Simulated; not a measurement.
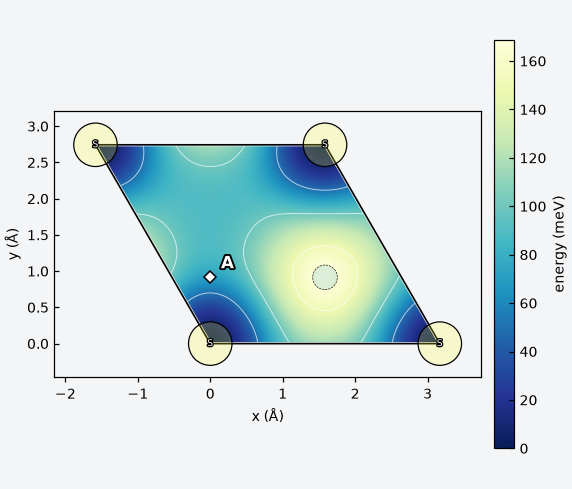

Cu on a two-dimensional sheet of WS₂ of the 1T type (12 atoms of substrate and one adsorbate in a 2 × 2 cell). 
- Cu is moved over the surface cell at a fixed height above a rigid substrate; the origin of the map has the adsorbate above S5; the height is held at 2.50 Å.
- Places are given modulo a cell vector. The map is drawn in real space over the plane of the surface.
- Grid: 6 × 6 points; 10 points were computed and 26 follow by symmetry.
- Places are given in fractions of the 1 × 1 surface cell.
- All energies are given in meV relative to the lowest grid point.
- At a fixed height the lowest place need not be the adsorption site.
- Computed with DFT PBE+D3(BJ), scalar-relativistic, plane waves, PAW. Settings: cutoff 420 eV, k-mesh 6×6×1, gaussian smearing 0.1 eV, spin-polarised.

Drawn: a smooth colour map with a few white contour lines, labelled circles for the atoms of the top layer and small ones for the second layer, the outline of one cell of the plane, the point A. Between grid points the surface is interpolated.

Q: Which way does the force act at A, and how strong is it?

A: A, at (1/6, 2/6) of the cell vectors, is not a stationary point. The computed force is 0.084 eV/Å in the plane, pointing down in the picture (components 0.000 and −0.084 eV/Å).

PAW datasets: the set soft_1.

Run time: a run of the calculation behind this (13 atoms in its input) took 29 min of wall time on 2 threads of Arm Neoverse V1. The command was `dft run input.yaml --threads 2 --pin off --max-ram 6144MiB --backend cpu --events-out ev --progress --plain --runs-dir out`. The host was shared, and the program was a development build.
